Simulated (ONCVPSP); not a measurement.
**Run report: Ni, pseudopotential generation**

System: nickel (Ni, Z = 28), core [Ne] 3s2, reference valence 3p6 3d8 4s2, valence charge 16.
Method: ONCV potential, PBE, scalar-relativistic, made with ONCVPSP 4.0.1.

The input:
```
# ATOM AND REFERENCE CONFIGURATION
# atsym  z   nc   nv     iexc    psfile
  Ni 28.00    4    3        4      upf
#
#   n    l    f
    1    0    2.00
    2    0    2.00
    2    1    6.00
    3    0    2.00
    3    1    6.00
    3    2    8.00
    4    0    2.00
#
# PSEUDOPOTENTIAL AND OPTIMIZATION
# lmax
    2
#
#   l,   rc,      ep,       ncon, nbas, qcut
    0    1.85    0.00    3    7    2.80
    1    0.95    0.00    4    7   18.50
    2    1.15    0.00    4    8   15.80
#
# LOCAL POTENTIAL
# lloc, lpopt,  rc(5),   dvloc0
    4    5    0.60    6.00
#
# VANDERBILT-KLEINMAN-BYLANDER PROJECTORs
# l, nproj, debl
    0    2    2.70
    1    2    3.80
    2    2    3.50
#
# MODEL CORE CHARGE
# icmod, fcfact, rcfact
    1    0.15    0.00
#
# LOG DERIVATIVE ANALYSIS
# epsh1, epsh2, depsh
   -4.00    5.00    0.02
#
# OUTPUT GRID
# rlmax, drl
    6.00    0.01
#
# TEST CONFIGURATIONS
# ncnf
    4
# nvcnf
#   n    l    f
    3
    3    1    6.00
    3    2    8.00
    4    0    1.00
#
    3
    3    1    6.00
    3    2    8.00
    4    0    0.00
#
    3
    3    1    6.00
    3    2    7.00
    4    0    0.00
#
    3
    3    1    6.00
    3    2    9.00
    4    0    0.00
#
```

Hardware: 1 CPU thread, shared host.

Command:
```bash
oncvpsp.x < Ni.dat > Ni.out
```

Log (extracts):
```
ONCVPSP  (Optimized Norm-Conservinng Vanderbilt PSeudopotential)
scalar-relativistic version 4.0.1

#   n    l    f        energy (Ha)
    1    0    2.00    -3.0179302E+02
    2    0    2.00    -3.6081658E+01
    2    1    6.00    -3.1041524E+01
    3    0    2.00    -4.0813551E+00
    3    1    6.00    -2.6234603E+00
    3    2    8.00    -3.2611809E-01
    4    0    2.00    -2.0737762E-01

Reference configufation results
  iterations    31
  all-electron total energy (Ha)   -1.52053716D+03

Begin loop to  construct optimized pseudo wave functions
and semi-local pseudopoentials for all angular momenta

   Wellstate for l =  0  n =  6
     eigenvalue =   2.4926
     asymptotic potential =   2.9926
     half-point radius =  3.7421

Calculating optimized projector #   1

 for l=   0

    Fraction of norm inside rc  0.191029
    Optimizing pswf for qcut=   2.80 a_B^-1,  ecut=   3.92 Ha
    Residual kinetic energy error=  3.24D-03 Ha

    Energy error per electron        Cutoff
         Ha          eV             Ha
         0.01000     0.27211        2.83
         0.00100     0.02721        8.31
         0.00010     0.00272       34.77
         0.00001     0.00027       55.69

Calculating optimized projector #   2

 for l=   0

    Fraction of norm inside rc  0.119611
    Optimizing pswf for qcut=   2.80 a_B^-1,  ecut=   3.92 Ha
    Residual kinetic energy error=  1.53D-01 Ha

    Energy error per electron        Cutoff
         Ha          eV             Ha
         0.01000     0.27211        9.30
         0.00100     0.02721       23.28
         0.00010     0.00272       42.66
         0.00001     0.00027       75.34

   Wellstate for l =  1  n =  5
     eigenvalue =   1.1765
     asymptotic potential =   1.6765
     half-point radius =  3.8782

Calculating optimized projector #   1

 for l=   1

    Fraction of norm inside rc  0.749817
    Optimizing pswf for qcut=  18.50 a_B^-1,  ecut= 171.20 Ha
    Residual kinetic energy error=  4.34D-08 Ha

    Energy error per electron        Cutoff
         Ha          eV             Ha
         0.01000     0.27211       59.23
         0.00100     0.02721       92.48
         0.00010     0.00272      116.27
         0.00001     0.00027      135.36

Calculating optimized projector #   2

 for l=   1

    Fraction of norm inside rc  0.029789
    Optimizing pswf for qcut=  18.50 a_B^-1,  ecut= 171.20 Ha
    Residual kinetic energy error=  3.31D-09 Ha

    Energy error per electron        Cutoff
         Ha          eV             Ha
         0.01000     0.27211       23.48
         0.00100     0.02721       59.77
         0.00010     0.00272       93.71
         0.00001     0.00027      117.35

   Wellstate for l =  2  n =  5
     eigenvalue =   3.1739
     asymptotic potential =   3.6739
     half-point radius =  2.7450

Calculating optimized projector #   1

 for l=   2

    Fraction of norm inside rc  0.696700
    Optimizing pswf for qcut=  15.79 a_B^-1,  ecut= 124.62 Ha
    Residual kinetic energy error=  2.68D-07 Ha

    Energy error per electron        Cutoff
         Ha          eV             Ha
         0.01000     0.27211       70.35
         0.00100     0.02721       85.17
         0.00010     0.00272       97.08
         0.00001     0.00027      106.86

Calculating optimized projector #   2

 for l=   2

    Fraction of norm inside rc  0.073711
    Optimizing pswf for qcut=  15.79 a_B^-1,  ecut= 124.62 Ha
    Residual kinetic energy error=  1.30D-07 Ha

    Energy error per electron        Cutoff
         Ha          eV             Ha
         0.01000     0.27211       67.68
         0.00100     0.02721       85.11
         0.00010     0.00272       98.28
         0.00001     0.00027      109.24

Construct Vanderbilt / Kleinmman-Bylander projectors

B matrix Hermiticity error, ll=   0
   1   2   -1.1720E-04

  Orthonormal projector coefficients  1.3390E+01  1.2262E+00

B matrix Hermiticity error, ll=   1
   1   2   -4.2818E-04

  Orthonormal projector coefficients  1.4226E+01  1.5933E+00

B matrix Hermiticity error, ll=   2
   1   2   -3.8455E-04

  Orthonormal projector coefficients -8.1990E+00 -2.6609E+00

Model core correction analysis
  based on d2Exc/dn_idn_j

d2excae - all-electron derivatives

   -3.883616D-02   -2.888459D-02   -1.982415D-03
   -2.894710D-02   -2.601710D-02   -3.029496D-03
   -2.281328D-03   -3.840437D-03   -2.775030D-03

d2excps - pseudofunction derivatives with no core correction

   -4.405588D-02   -3.527164D-02   -1.667315D-03
   -3.533734D-02   -3.031119D-02   -3.021597D-03
   -1.981139D-03   -3.873196D-03   -2.840392D-03

rms 2nd derivative error    3.763997E-03

Polynomial model core charge

d2excps - pseudofunction derivatives with core correction

   -3.897423D-02   -3.143287D-02   -1.596622D-03
   -3.149530D-02   -2.731117D-02   -2.913662D-03
   -1.895429D-03   -3.724477D-03   -2.744960D-03

rms 2nd derivative error    1.291264E-03

Pseudoatom total energy -126.929541

Diagnostic tests using Vanderbilt-Kleinman-Bylander pseudopotentials
  1 or more projectors used as specified by nproj input data

   l    rcore       rmatch      e in        delta e   norm test  slope test

   0   1.8557213   1.9120650  -0.2073776   0.0000260   1.0000783   0.9996798
   0   1.8557213   1.9120650   2.4926224   0.0000306   1.0003250   1.0003250

   1   0.9552936   0.9842984  -2.6234603  -0.0000250   1.0001926   1.0002389
   1   0.9552936   0.9842984   1.1765397   0.0000678   1.0004949   1.0004949

   2   1.1568373   1.1919613  -0.3261181  -0.0000060   1.0001150   1.0001238
   2   1.1568373   1.1919613   3.1738819   0.0000769   1.0003194   1.0003194

 Testing for bound ghosts
   n   l    E NL Schr. Eq   E Basis Diag.   E Cutoff

       0                       -7.348648     53.95  WARNING - GHOST(-)
   1   0       -0.207352       -0.189168     53.95

   2   1       -2.623485       -2.622661    243.83

   3   2       -0.326124       -0.317409    257.36

 Testing for highly-localized positive-energy ghosts
       l    <radius>/rc     E Basis Diag.   E Cutoff

       0        0.989273        5.743508     53.95  WARNING - GHOST(+)

Test configuration 0

   n   l     f        eae           eps        diff
   1   0  2.0000 -301.79302479
   2   0  2.0000  -36.08165790
   2   1  6.0000  -31.04152425
   3   0  2.0000   -4.08135507
   3   1  6.0000   -2.62346029   -2.62348532   -2.50D-05
   3   2  8.0000   -0.32611809   -0.32612407   -5.98D-06
   4   0  2.0000   -0.20737762   -0.20735158    2.60D-05

    Total energies and differences
      AE_ref= -1.52053716D+03  AE_tst= -1.52053716D+03  dif=  0.00D+00
      PS_ref= -1.26929541D+02  PS_tst= -1.26929541D+02  dif=  4.97D-13
      PSP excitation error= -4.97D-13

Test configuration 1

   n   l     f        eae           eps        diff
   1   0  2.0000 -302.12970706
   2   0  2.0000  -36.41105929
   2   1  6.0000  -31.37153017
   3   0  2.0000   -4.41610021
   3   1  6.0000   -2.95872329   -2.95678314    1.94D-03
   3   2  8.0000   -0.65871516   -0.65761451    1.10D-03
   4   0  1.0000   -0.48450941   -0.48502074   -5.11D-04

    Total energies and differences
      AE_ref= -1.52053716D+03  AE_tst= -1.52019455D+03  dif=  3.43D-01
      PS_ref= -1.26929541D+02  PS_tst= -1.26586710D+02  dif=  3.43D-01
      PSP excitation error= -2.21D-04

Test configuration 2

   n   l     f        eae           eps        diff
   1   0  2.0000 -302.52322818
   2   0  2.0000  -36.79354193
   2   1  6.0000  -31.75492161
   3   0  2.0000   -4.80484065
   3   1  6.0000   -3.34774717   -3.34305629    4.69D-03
   3   2  8.0000   -1.04241554   -1.03982924    2.59D-03

    Total energies and differences
      AE_ref= -1.52053716D+03  AE_tst= -1.51955692D+03  dif=  9.80D-01
      PS_ref= -1.26929541D+02  PS_tst= -1.25947902D+02  dif=  9.82D-01
      PSP excitation error= -1.40D-03

Test configuration 3

   n   l     f        eae           eps        diff
   1   0  2.0000 -303.27509033
   2   0  2.0000  -37.56643301
   2   1  6.0000  -32.52586860
   3   0  2.0000   -5.53382286
   3   1  6.0000   -4.06840434   -4.06547919    2.93D-03
   3   2  7.0000   -1.72953876   -1.72660330    2.94D-03

    Total energies and differences
      AE_ref= -1.52053716D+03  AE_tst= -1.51818005D+03  dif=  2.36D+00
      PS_ref= -1.26929541D+02  PS_tst= -1.24573800D+02  dif=  2.36D+00
      PSP excitation error=  1.37D-03

Test configuration 4

   n   l     f        eae           eps        diff
   1   0  2.0000 -301.91711306
   2   0  2.0000  -36.17463299
   2   1  6.0000  -31.13742588
   3   0  2.0000   -4.20150308
   3   1  6.0000   -2.74970518   -2.74550844    4.20D-03
   3   2  9.0000   -0.47638635   -0.47512236    1.26D-03

    Total energies and differences
      AE_ref= -1.52053716D+03  AE_tst= -1.52030496D+03  dif=  2.32D-01
      PS_ref= -1.26929541D+02  PS_tst= -1.26693984D+02  dif=  2.36D-01
      PSP excitation error= -3.35D-03
```

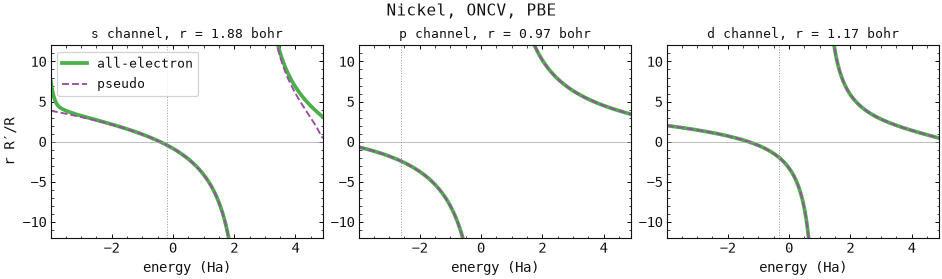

*Logarithmic derivatives r R′/R at the test radius against energy, all-electron atom (solid) and pseudo-atom (dashed). Here R(r) is the radial function. The dotted line marks the reference energy of the channel. Not drawn: f: not judged.*

- Poles, where the radial function vanishes at the test radius: s: all-electron at 2.6 Ha, pseudo at 2.6 Ha; p: all-electron at 0.4 Ha, pseudo at 0.4 Ha; d: all-electron at 1.0 Ha, pseudo at 1.0 Ha.
- Zeros of the logarithmic derivative: s: all-electron -0.4 Ha, pseudo -0.4 Ha; p: all-electron nowhere, pseudo nowhere; d: all-electron -1.3 Ha, pseudo -1.3 Ha. The potential isn't sound: its ghost test gives GHOST(-) flagged for s at -200.0 eV; GHOST(+) flagged for s at 156.3 eV.

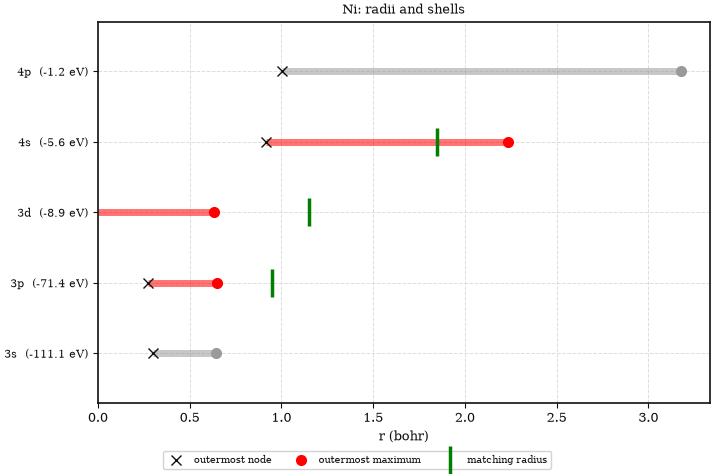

*Outer shells of the all-electron reference atom: each bar runs from the outermost node (or the nucleus) to the outermost maximum of u(r); the tick is the radius chosen for the pseudo-wave. Shells without a tick have no pseudo-wave of their own. Levels, nodes and maxima are from ld1.x, scalar-relativistic.*

- Radii against the shells: 3p: 0.95 bohr, outside the maximum; 3d: 1.15 bohr, outside the maximum; 4s: 1.85 bohr, between node and maximum.

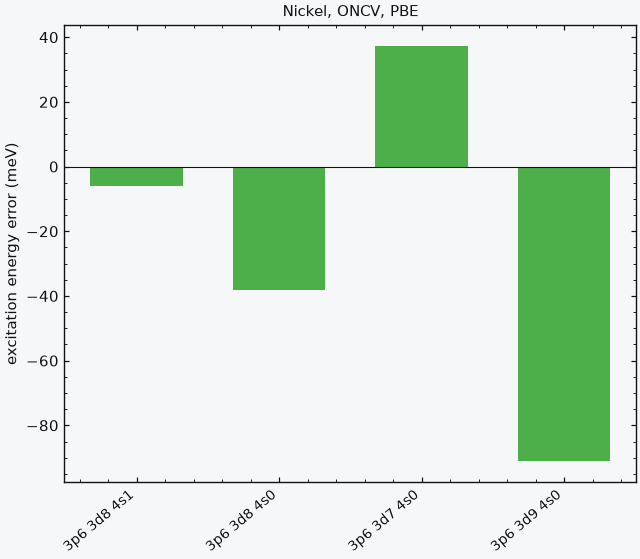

*Errors, all-electron minus pseudo, of the energies of valence configurations relative to the unpolarised reference 3p6 3d8 4s2.*

- Worst configuration: 3p6 3d9 4s0 (charge +1): the error is -91 meV on an all-electron energy of +6.32 eV relative to the reference, or 1.4 %.
- Errors in meV: 3p6 3d8 4s1: -6.0; 3p6 3d8 4s0: -38; 3p6 3d7 4s0: +37; 3p6 3d9 4s0: -91.
- Configurations within 10 meV and within 50 meV: 1 and 3 of 4.

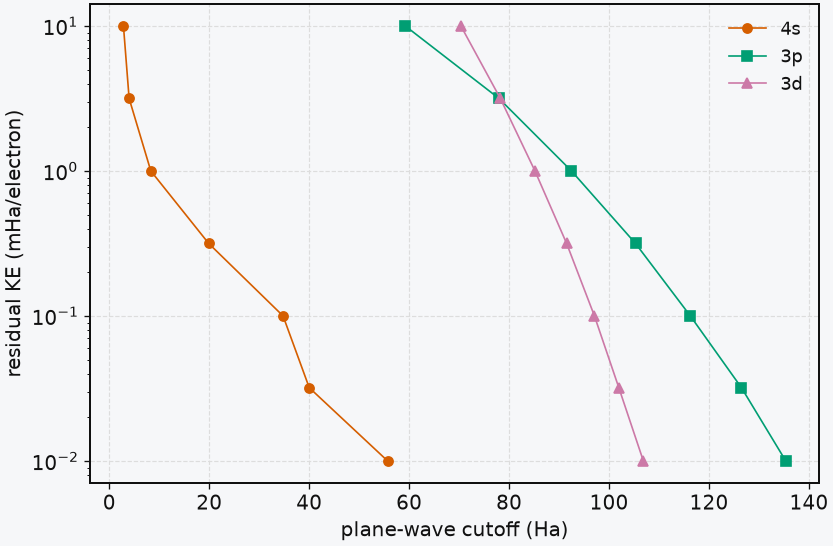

*Residual kinetic energy of the pseudo-waves (the first of each channel, and further valence shells) beyond the plane-wave cutoff, as the generator prints it.*

- Cutoffs for 1 mHa per electron: 3p: 92 Ha; 3d: 85 Ha; 4s: 8.3 Ha.
- Cutoffs for the occupied states: 92 Ha for 1 mHa and 116 Ha for 0.1 mHa per electron. The first is set by 3p.

Results in brief:

- outcome: generated, with a ghost state
- cutoffs needed: 92 Ha and 116 Ha (the cutoffs at which the residual kinetic energy of the hardest occupied pseudo-wave falls to 1 and 0.1 mHa per electron)
- ghost test: GHOST(-) flagged for s at -200.0 eV; GHOST(+) flagged for s at 156.3 eV
- largest excitation error: -91 meV (all-electron minus pseudo) for 3p6 3d9 4s0, out of 4 test configurations
- rms error of d²Exc/dni dnj: 3.76 mHa without and 1.29 mHa with the model core
- range over which the phases arctan(r R′/R) at the test radius agree within 0.05 rad (a looser test near the poles than one of phase shifts): s: between about -3.8 and 4.3 Ha; p: over the whole range computed; d: over the whole range computed; f: not judged, local potential alone
- wall time: 6.4 s

Notes:

The potential has a bound ghost state, so it can't be used as it stands.
